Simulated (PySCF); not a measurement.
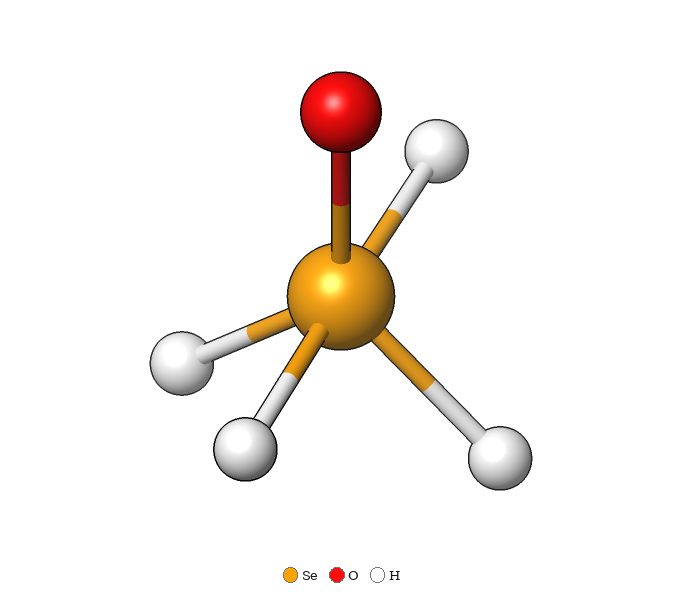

Computed geometry: PBE0/def2-TZVP optimisation. Level of theory: RKS-based PBE0, Se def2-TZVP, O def2-TZVP, H def2-TZVP; non-relativistic; density fitting (PySCF 2.14.0).

Predict the main results.

The species is H₄OSe.
- dipole moment: 4.17 D
- HOMO energy (Kohn–Sham orbital): −7.59 eV
- LUMO energy (Kohn–Sham orbital): −1.42 eV
- HOMO–LUMO gap: 6.17 eV
- mean static polarisability: 37.5 bohr³

The PySCF run behind this (6 atoms in its input) took 90 s of wall time on 2 threads of Arm Neoverse N1. The host was shared with other jobs, which can slow a run.
